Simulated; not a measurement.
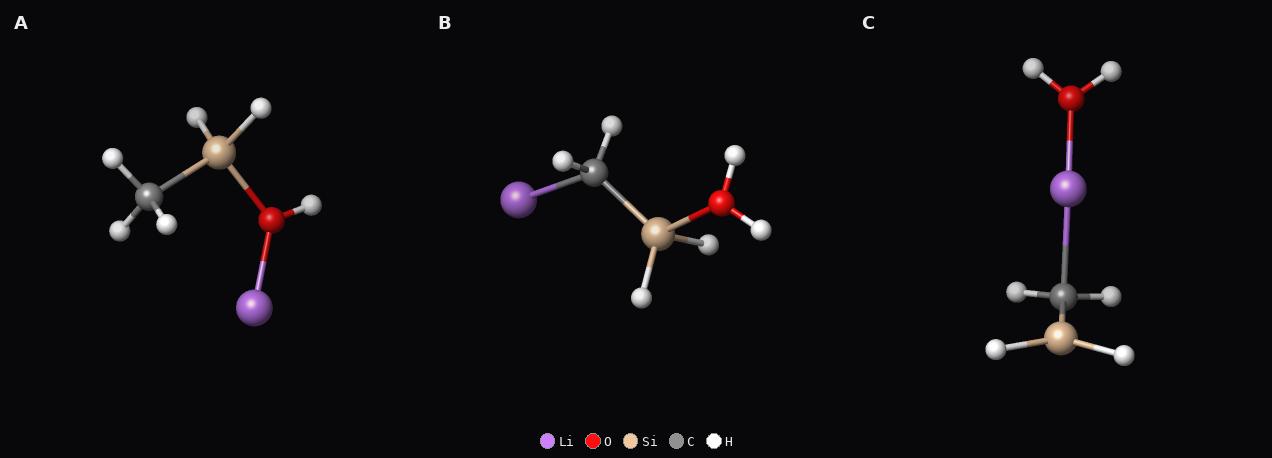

3 stationary structures of one formula. Charge +1, singlet. Geometries: PBE-D4/def2-SVP. Electronic energies: PBE-D4/def2-SVP, without zero-point energy. No frequency run is at hand to confirm each as a minimum. Each is one conformer, not always the lowest.

Question: Which is lowest in energy, and by how much?

Answer: A is lowest; C lies 2.092 eV above it, B lies 2.272 eV above it.

Timing: 3 timed runs behind this (inputs of 10 atoms) took 44 to 60 s of wall time each, on 2 threads of Arm Neoverse V2. The hosts were shared with other jobs. The program was a development build.
